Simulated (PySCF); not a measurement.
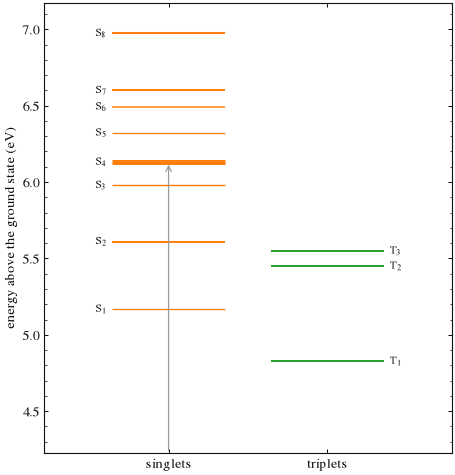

State diagram of C₄H₁₂GeS, SMILES CSC[C@H](C)[GeH3], singlet. Vertical TDDFT excitations, B3LYP/def2-SVPD in PySCF, at a GFN2-xTB geometry (no frequency check), gas phase. Triplets in the Tamm-Dancoff approximation; only the lowest 8 singlets and 3 triplets were computed. Thicker singlet lines are brighter; the arrow marks the brightest. S0, at zero, lies below the range drawn.

Question: How many of the triplet levels drawn lie below S1?

Answer: 1 of 3 (T1 4.83 eV, T2 5.45 eV, T3 5.55 eV; S1 5.17 eV).

Question: What are the energy, strength and character of the state that the arrow marks?

Answer: S4 at 6.13 eV (202 nm), f = 0.049, mainly HOMO → LUMO+3 (90 %).

Question: What character does the calculation give T1?

Answer: Mainly HOMO → LUMO (83 %).

Caveats: states above the negative HOMO energy depend on the basis; the tight-binding geometry is rougher than a DFT one and adds to the error; one conformer of a flexible molecule; core orbitals are frozen in the response.

The TDDFT B3LYP/def2-SVPD run behind this (18 atoms in its input) took 63 s on one thread of Arm Neoverse V2, with a peak memory of 0.95 GiB. The host was shared, so the time is rough.
